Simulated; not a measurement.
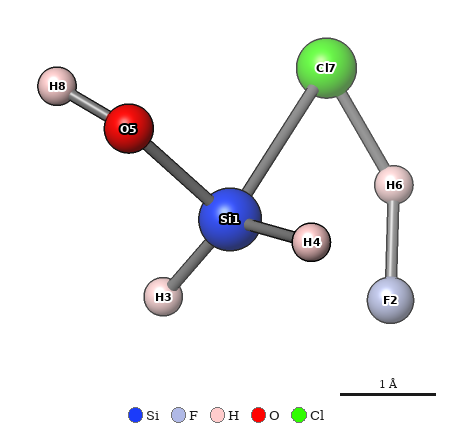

SiH4OClF, before the constrained relaxation. Style: ball-and-stick. Shown at a tilt.

The reaction that was planned forms Si1–Cl7, F2–H6 and breaks Si1–F2, H6–Cl7 (atoms numbered from 1 in input order).

The calculation used RKS PBE0-D4/def2-SVP.

The input:
```yaml
crystal:
  periodic: [false, false, false]
  atoms:
    - {symbol: Si, position_ang: [-0.430600, -0.218500, 0.005500]}
    - {symbol: F, position_ang: [1.234100, -1.566400, 0.208600]}
    - {symbol: H, position_ang: [-0.393900, -0.743000, -1.341400]}
    - {symbol: H, position_ang: [-0.721100, -0.740800, 1.313400]}
    - {symbol: O, position_ang: [-1.469100, 1.027400, 0.058100]}
    - {symbol: H, position_ang: [1.841600, -0.426100, 0.218800]}
    - {symbol: Cl, position_ang: [1.545100, 0.966300, 0.139700]}
    - {symbol: H, position_ang: [-1.606000, 1.701000, -0.602700]}
basis:
  gaussian: {orbitals: def2-SVP}
hamiltonian: {xc: pbe0, dispersion: d4}
relax: {f_tol: 0.04, max_steps: 150, escape_saddle: false, constraints: [{distance: [0, 6]}, {distance: [1, 5]}, {distance: [0, 1]}, {distance: [5, 6]}]}
```

Command:
```bash
dft run in.yaml --threads 4 --pin off --events-out ev --progress --plain --max-ram 9574MiB
```

Where does the constrained relaxation end?

Answer. The largest move after the best rigid fit is that of H8, 0.16 Å. Largest moves by element: H 0.16 Å, O 0.09 Å, Cl 0.08 Å, F 0.08 Å, Si 0.06 Å. Near-neighbour distances that change, for instance: Si1–O5 1.623 → 1.663 Å, Si1–H3 1.446 → 1.480 Å, Si1–H4 1.438 → 1.471 Å, O5–H8 0.953 → 0.962 Å. Bond angles that change, for instance: Si1–O5–H8 127.7° → 117.4°, H3–Si1–H4 136.1° → 128.2°, H3–Si1–Cl7 102.6° → 108.7°. After 7 geometry steps the energy has fallen by 0.114 eV. The largest force component left free by the constraints goes from 0.82 to 0.003 eV/Å.

History of the run:

```json
{"step": "0", "E − E(0), eV": "0.0000", "largest force component, eV/Å": "0.8153"}
{"step": "1", "E − E(0), eV": "-0.0812", "largest force component, eV/Å": "0.5697"}
{"step": "2", "E − E(0), eV": "-0.0970", "largest force component, eV/Å": "0.2609"}
{"step": "3", "E − E(0), eV": "-0.1077", "largest force component, eV/Å": "0.1661"}
{"step": "4", "E − E(0), eV": "-0.1124", "largest force component, eV/Å": "0.2329"}
{"step": "5", "E − E(0), eV": "-0.1129", "largest force component, eV/Å": "0.0452"}
{"step": "6", "E − E(0), eV": "-0.1130", "largest force component, eV/Å": "0.1254"}
{"step": "7", "E − E(0), eV": "-0.1143", "largest force component, eV/Å": "0.0030"}
```

Final geometry:

```xyz
8

Si   -0.4132   -0.1954    0.0567
F     1.2603   -1.5452    0.1383
H    -0.5174   -0.7598   -1.3078
H    -0.7460   -0.8416    1.3359
O    -1.4440    1.1087    0.0859
H     1.8404   -0.3923    0.2004
Cl    1.5520    1.0040    0.2141
H    -1.5319    1.6214   -0.7235
```

The end point in the same view:

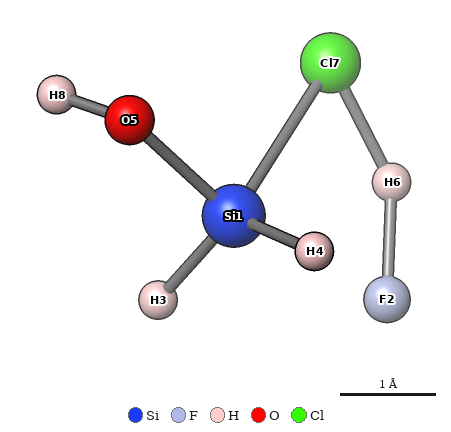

The PBE0-D4/def2-SVP run behind this (8 atoms in its input) took 11 s of wall time on 4 threads of Arm Neoverse V1. The host was shared with other jobs. The program was a development build.
